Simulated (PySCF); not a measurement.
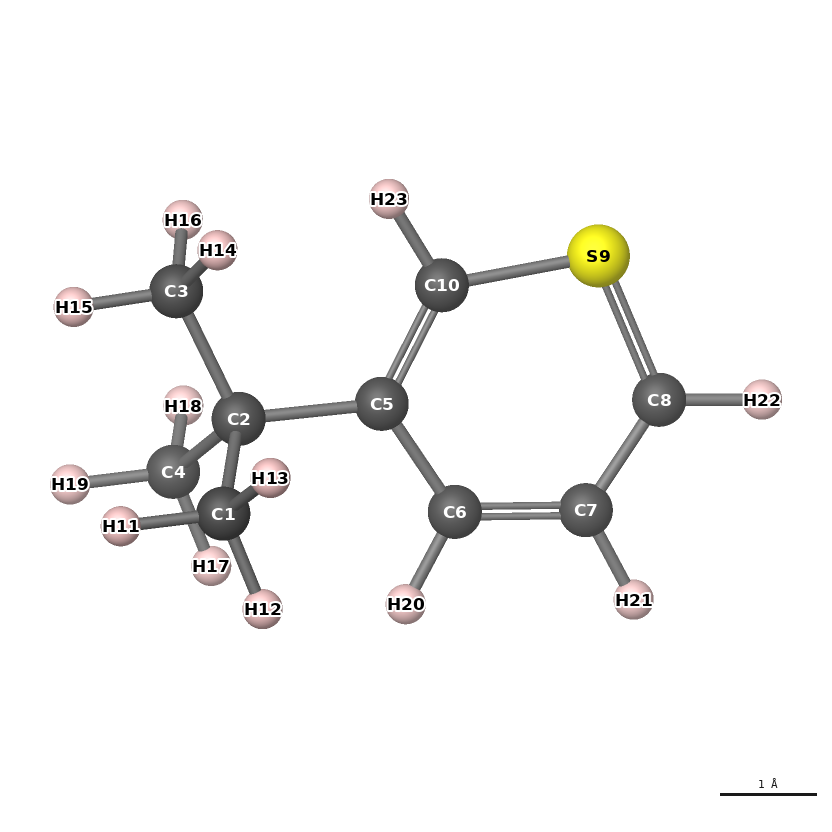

Atoms carry their numbers in the input. Charge +1, singlet. The computed structure is the end point of a PBE0-D3(BJ)/def2-SVP optimisation. No frequency run is at hand to confirm it as a minimum.

Which atoms are bonded, and how long are the bonds? Leave out bonds to hydrogen.

```
  bond  length (Å)     order
 C1–C2       1.538    single
 C2–C3       1.528    single
 C2–C4       1.537    single
 C2–C5       1.527    single
 C5–C6       1.410  aromatic
C5–C10       1.389  aromatic
 C6–C7       1.395  aromatic
 C7–C8       1.383  aromatic
 C8–S9       1.678  aromatic
S9–C10       1.684  aromatic
```

Run time: the PBE0-D3(BJ)/def2-SVP geometry optimisation behind this (23 atoms in its input) took 5.7 min on one thread of Arm Neoverse V1, with a peak memory of 1 GiB. The host was shared, so the time is rough.
